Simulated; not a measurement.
# Cu3Au4: a trial structure relaxed

Where does this trial cell of Cu3Au4 go when cell and atoms are let free?

Method: DFT PBE, scalar-relativistic, plane waves, PAW.

### Step 1. The starting structure

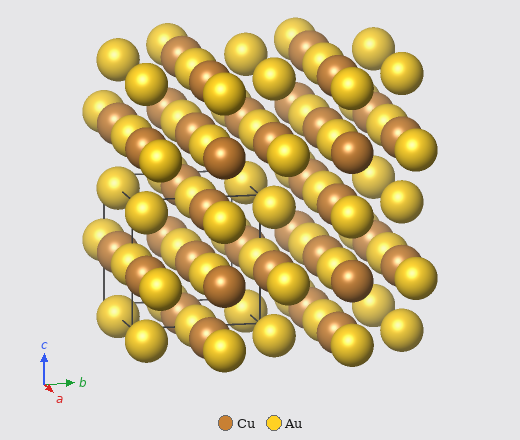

The starting structure, seen slightly off an axis (copper orange, gold amber). 2×2×2 cells are drawn. Atoms on the faces are drawn again on the opposite ones.

Structure file:

```cif
data_structure
_symmetry_space_group_name_H-M 'P 1'
_symmetry_Int_Tables_number 1
_cell_length_a 4.5826
_cell_length_b 4.5826
_cell_length_c 4.5826
_cell_angle_alpha 90.000
_cell_angle_beta 90.000
_cell_angle_gamma 90.000
_cell_volume 96.24
loop_
_atom_site_label
_atom_site_type_symbol
_atom_site_fract_x
_atom_site_fract_y
_atom_site_fract_z
_atom_site_occupancy
Cu1 Cu 0.50000 0.50000 0.00000 1
Cu2 Cu 0.00000 0.50000 0.50000 1
Cu3 Cu 0.50000 0.00000 0.50000 1
Au1 Au 0.50000 0.50000 0.50000 1
Au2 Au 0.50000 0.00000 0.00000 1
Au3 Au 0.00000 0.50000 0.00000 1
Au4 Au 0.00000 0.00000 0.50000 1
```

A structure generator made this guess: species swapped into a database cell of W3N4 (Pm-3m, No. 221), with Cu on the W sites and Au on the N sites. Lengths come from tabulated atomic sizes and are only a guess.

### Step 2. The guess as it stands, on a coarse mesh

input.yaml reads:

```yaml
crystal:
  lattice:
    - [4.58259662, 0.0, 0.0]
    - [0.0, 4.58259662, 0.0]
    - [0.0, 0.0, 4.58259662]
  atoms:
    - { symbol: Cu, position: [0.5, 0.5, 0.0] }
    - { symbol: Cu, position: [0.0, 0.5, 0.5] }
    - { symbol: Cu, position: [0.5, 0.0, 0.5] }
    - { symbol: Au, position: [0.5, 0.5, 0.5] }
    - { symbol: Au, position: [0.5, 0.0, 0.0] }
    - { symbol: Au, position: [0.0, 0.5, 0.0] }
    - { symbol: Au, position: [0.0, 0.0, 0.5] }
basis:
  ecutwfc: 420
kpoints:
  mp_grid: { grid: [4, 4, 4] }
hamiltonian:
  xc: pbe
scf:
  occupations: { method: gaussian, width: 0.1 }
  lower_state_search: "off"
output:
  forces: true
  stress: true
  eigenvalues: true
```

The run is started by

```bash
> dft run input.yaml --threads 1 --pin off --max-ram 2048MiB --backend cpu --events-out ev --progress --plain --runs-dir out
```

What it wrote (excerpt; [...] marks lines left out):

```text
[...]
SCF converged after 9 iterations
Free energy (F): -72465.089117 eV
[...]
E sigma→0 (E₀):  -72465.072217 eV
Entropy (-TS):   -0.033801 eV (-4.829 meV/atom)
Fermi energy:    21.018541 eV
[...]
--- Forces (eV/Å), atoms counted from 1 ---
  atom   1  Cu     0.00000000    -0.00000000    -0.00000000
  atom   2  Cu     0.00000000     0.00000000    -0.00000000
  atom   3  Cu    -0.00000000    -0.00000000    -0.00000000
  atom   4  Au     0.00000000    -0.00000000    -0.00000000
  atom   5  Au     0.00000000    -0.00000000    -0.00000000
  atom   6  Au     0.00000000     0.00000000     0.00000000
  atom   7  Au     0.00000000     0.00000000     0.00000000
[...]
--- Stress (GPa, compression-positive) ---
       65.441623       0.000000       0.000000
        0.000000      65.441623       0.000000
        0.000000       0.000000      65.441623
  P = ⅓ Tr σ = 65.4416 GPa (654.416 kbar)
--- Band table (eV; the first three rows and the last of 10) ---
[...]
```

It took 4.2 s on 1 thread of Intel Xeon Platinum 8259CL at 2.50GHz (Skylake/Cascade Lake), shared host; peak memory 0.45 GiB.

Read-out: pressure 65.4 GPa, largest force 0.00 eV/Å, gap on this mesh none (metal). A guess like this is first relaxed loosely on the coarse mesh.

[end of part 1 of 3]
